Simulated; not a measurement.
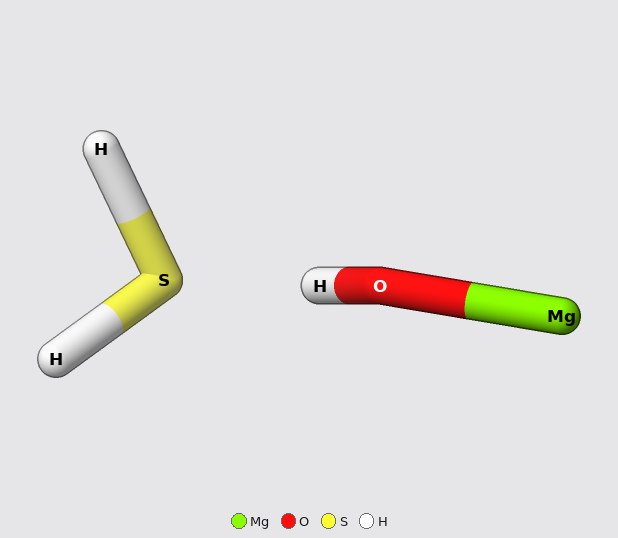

The species has charge +1 and is a spin singlet. The computed structure is the end point of a PBE0-D4/def2-TZVP optimisation. No frequency run is at hand to confirm it as a minimum. Method: RKS PBE0-D4/def2-TZVPP.

Predict the main results.

The species is H₃MgOS⁺.
- HOMO energy (Kohn–Sham orbital): −11.03 eV
- LUMO energy (Kohn–Sham orbital): −8.90 eV
- HOMO–LUMO gap: 2.13 eV

The PBE0-D4/def2-TZVPP run behind this (6 atoms in its input) needed 2 s of wall time on 2 threads of Arm Neoverse V1. The host was shared with other jobs. The program was a development build.
